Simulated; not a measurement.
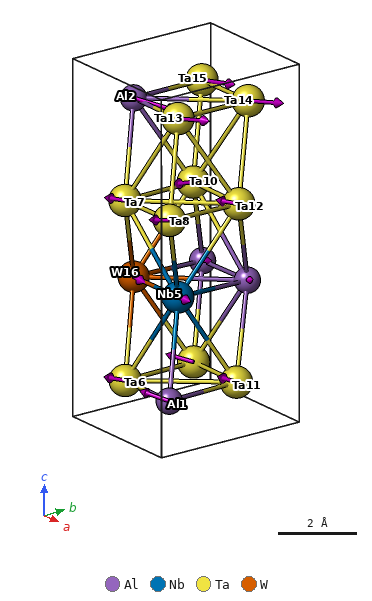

This is a relaxation of solid Ta10NbAl4W (a generated structure, set up in P1) (coarse preliminary run). The starting structure is drawn; purple arrows show the displacements (the part carried along by the change of the cell is left out), magnified 2 times.

The picture is a ball-and-stick view of the cell of the calculation, seen slightly off an axis.

Case: elements placed on the hcp lattice with unlike neighbours.

Theory: DFT PBE, scalar-relativistic, plane waves, PAW. Set-up: plane-wave cutoff 420 eV; k-point mesh 3 × 3 × 2; occupations gaussian; smearing width 0.1 eV; mesh shifted by (0, 0, 0.5); no spin polarisation; cell and atoms relaxed; force threshold 0.04 eV/Å; at most 50 steps.

> What happened in the run?

An Al atom moves most relative to the cell: 0.68 Å roughly along [2 1 0]. By element the largest moves are Al 0.68 Å, Ta 0.58 Å, Nb 0.25 Å, W 0.24 Å. The volume changes by −1.3 %, with a 5.890 → 5.646 Å (−4.2 %), b 5.890 → 6.364 Å (+8.0 %), c 9.425 → 9.383 Å (−0.4 %), β 90.0° → 92.6°, γ 120.0° → 123.9°. Among the contacts that change: Ta–Ta 4.117 → 3.042 Å, Ta–Ta 4.051 → 2.999 Å, Al–Ta 4.116 → 3.097 Å, Al–Ta 4.083 → 3.072 Å. New near contacts form, among them: Nb–Ta (4.13 → 3.29 Å), Ta–Ta (4.05 → 3.00 Å), Ta–Ta (4.10 → 3.33 Å), Ta–Ta (4.12 → 3.04 Å). The space group stays P1 (No. 1). The energy falls by 2.857 eV per cell of the calculation in 10 accepted moves (11 points after the start). Largest force component: 0.95 eV/Å at the start, 0.027 eV/Å at the end. The pressure goes from 0.27 to 0.11 GPa. The SCF was repeated once at an unchanged geometry on a basis and grid sized afresh for the cell, which shifted the energy by 7.2 meV per cell of the calculation at most.

The PBE cell relaxation behind this (16 atoms in its input) took 3.5 min of wall time on 4 threads of Arm Neoverse N1, with a peak memory of 0.97 GiB. Command: `dft run input.yaml --threads 4 --pin off --max-ram 9216MiB --backend cpu --events-out ev --progress --plain --runs-dir out`. The host was shared with other jobs. The program was a development build.
